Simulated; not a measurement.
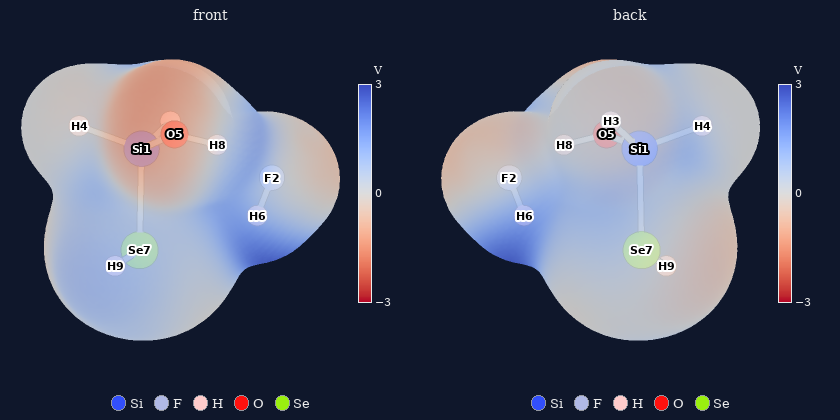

Figure. H$_{4}$OSeSi···HF. The electrostatic potential painted on the density surface at 0.002 e/bohr³, seen from the front and from behind; red is negative and blue positive.

Not at a stationary point (largest force 1.5 eV/Å).

The calculation used RKS BLYP-D4/def2-SVP.

```yaml
atoms:
  - { symbol: Si, position_ang: [-0.9732, -0.1376, -0.0842] }
  - { symbol: F, position_ang: [1.5612, 1.1763, -0.9767] }
  - { symbol: H, position_ang: [-1.1087, 0.0103, -1.5689] }
  - { symbol: H, position_ang: [-2.2880, -0.4933, 0.5267] }
  - { symbol: O, position_ang: [-0.4779, 1.2221, 0.7489] }
  - { symbol: H, position_ang: [1.8948, 0.3500, -0.7353] }
  - { symbol: Se, position_ang: [0.5003, -1.9199, 0.1282] }
  - { symbol: H, position_ang: [0.3498, 1.5713, 0.3517] }
  - { symbol: H, position_ang: [0.5416, -1.7792, 1.6096] }
```

Describe the electrostatic potential map.

The most negative region (about −1.4 V) lies over O5, the most positive (about +2.5 V) over H6. O5 is a likely acceptor of a hydrogen bond.

A run of the BLYP-D4/def2-SVP relaxation behind this (9 atoms in its input) took 27 s on 2 threads of Intel Xeon Platinum 8259CL (Skylake/Cascade Lake), with a peak memory of 0.19 GiB. The host was shared with other jobs. The program was a development build.
